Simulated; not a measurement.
The No⁺ ion; electrons: [Rn] 5f14 7s1 (high spin). It is put inside a hard spherical wall of varying radius. Level of theory: scalar-relativistic Kohn-Sham, LDA (Slater exchange, Perdew-Wang correlation), spin-polarised, spherical densities, finite nucleus. Computed with the in-house radial solver. Wanted, and plotted below: the pressure on the wall (left axis) and the energy above the free species (right axis).

The pressure grows from 0.078 GPa at 8 bohr through 9.5 GPa at 5 bohr to 220000 GPa at 1.5 bohr, and the energy above the free species from 0.0423 eV through 2.12 eV to 1780 eV. The pressure is −dE/dV with V = 4πR³/3.

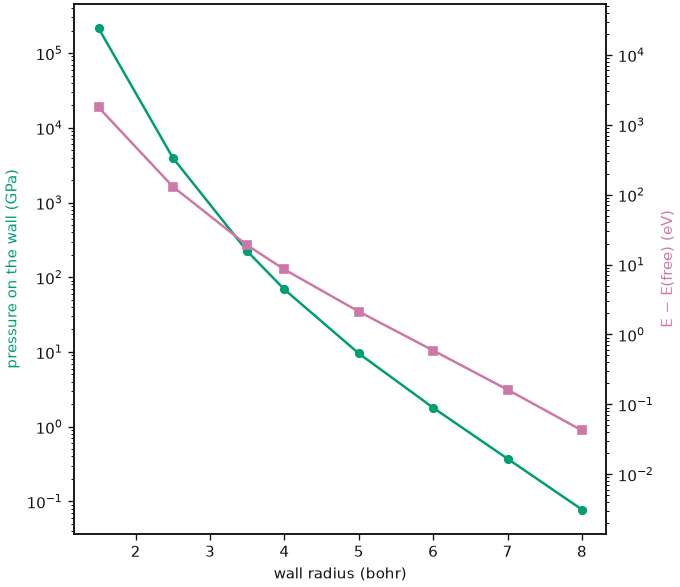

Timing: 10 timed runs behind this took 0.31 to 0.41 s of wall time each (median 0.36 s), on one thread (processor not recorded).
